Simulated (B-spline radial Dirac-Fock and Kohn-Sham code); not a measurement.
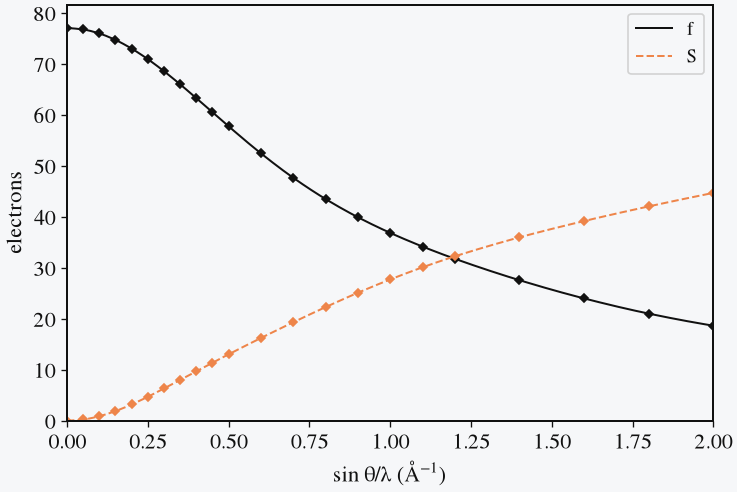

The X-ray form factor f and the incoherent scattering function S against sin θ/λ. The figure is for the ion Am¹⁸⁺ in the configuration [Xe] 4f14 5d9. Level of theory: the spherical Dirac–Fock density (average of configuration), S by Waller and Hartree; calculated with a radial B-spline solver.

What is f at sin θ/λ = 1.00 Å⁻¹?

Answer. 36.8 electrons.

Where has f fallen to half its forward value?

Answer. Near sin θ/λ = 0.95 Å⁻¹.
